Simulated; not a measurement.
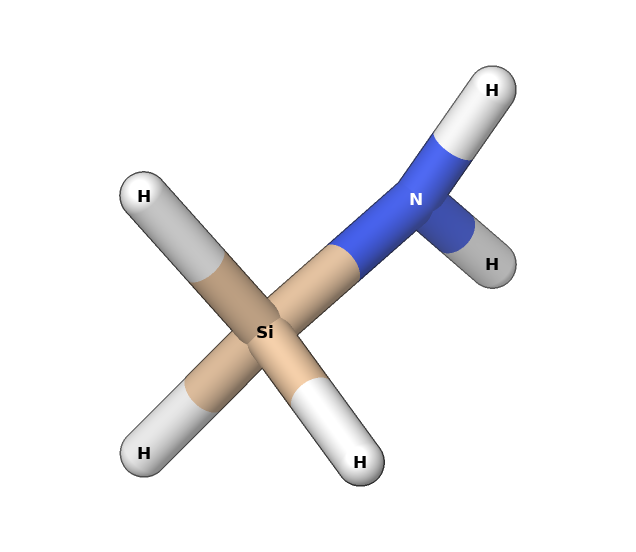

Rendered structure (stick style).

The geometry was computed by an optimisation with PBE0-D4/def2-TZVP.

Describe the molecule.

It has 7 atoms: 5 hydrogen, 1 nitrogen and 1 silicon (H₅NSi). This geometry has Cs symmetry. Coordination, clear cases only: 1 Si tetrahedral.

More results for the same structure follow; atom numbers are the same in all pictures, views and colours differ.

### Geometry

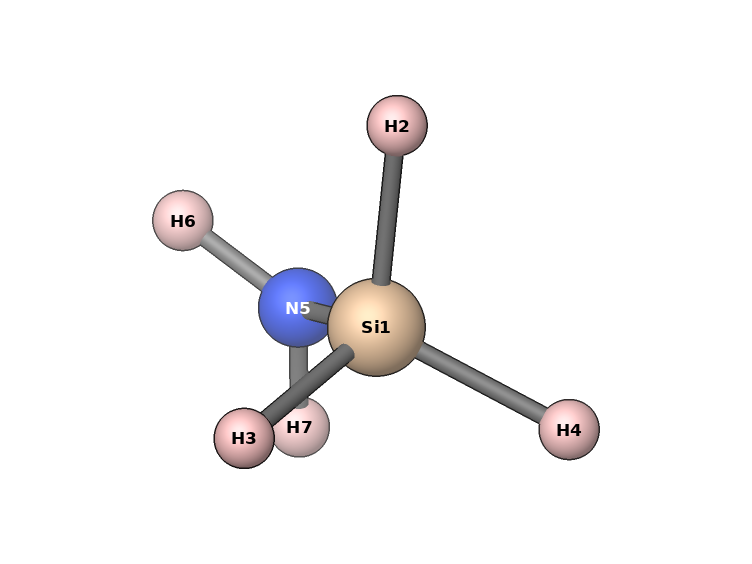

N5 lies behind Si1. The molecule seen a little off the Si1–N5 bond, Si1 in front. Distant atoms are faded towards the background colour.

> What is the torsion angle H2–Si1–N5–H6? The sign is positive where the front bond must turn clockwise to cover the back bond.

−49°, synclinal (gauche).

### Vibrations

Harmonic vibrations computed with RKS PBE0-D4/def2-TZVP at a stationary point of the same level.

> How many vibrational modes are there, and where do they lie?

15 modes: 174, 389, 625, 701, 852, 916, 924, 978, 984, 1585, 2176, 2227, 2232, 3603, 3695 cm⁻¹.

### Dipole moment

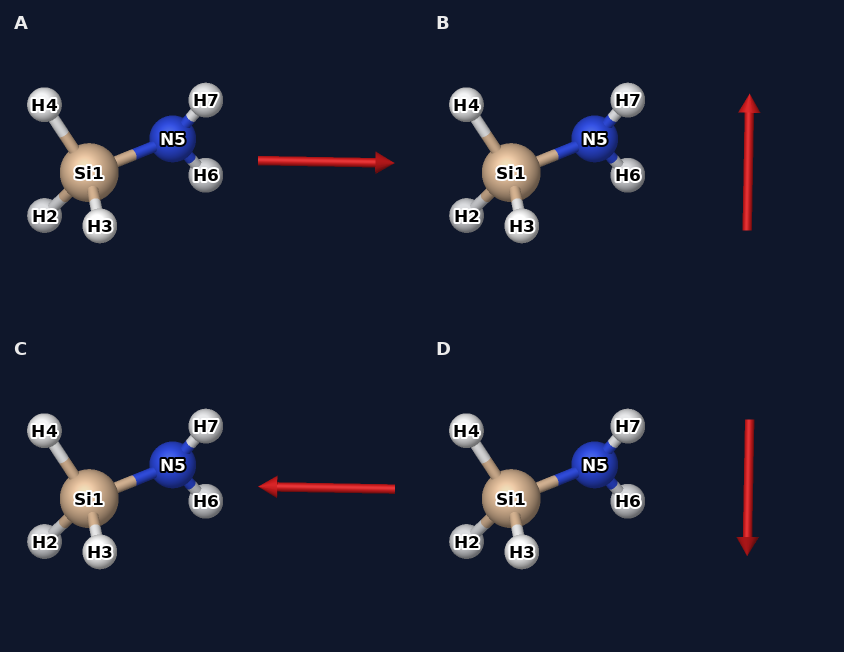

The same molecule four times, each with an arrow. Method: RKS PBE0-D4/def2-TZVP.

> Which arrow points along the dipole moment, from the negative to the positive end?

A. The dipole moment is 1.37 D; it points from the side of H2, H4 to the side of H6, H7 (the outermost atoms at the two ends).

### Charges

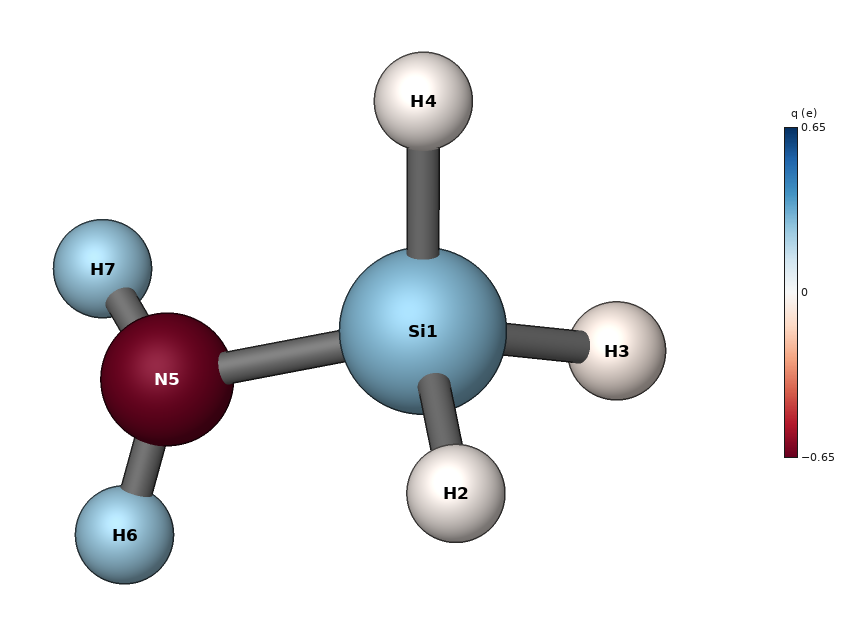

Atoms are coloured by their Mulliken charges. Level of theory: RKS PBE0-D4/def2-TZVP.

> Which atom carries the highest charge (most positive or least negative)?

Si1 (0.28 e).

> And the lowest?

N5 (−0.63 e).

Give the Mulliken charges atom by atom.

| atom | value (e) |
| --- | --- |
| Si1 | 0.28 |
| H2 | −0.03 |
| H3 | −0.05 |
| H4 | −0.03 |
| N5 | −0.63 |
| H6 | 0.24 |
| H7 | 0.24 |

Mulliken values depend strongly on the basis set and can even reverse the polarity of a bond.

Wall times with 7 atoms in the input: PBE0-D4/def2-TZVP relaxation, 3.7 s; PBE0-D4/def2-TZVP vibrational analysis, 14 s. They ran on 4 threads (processor not recorded). This isn't a like-for-like benchmark. The program was a development build.
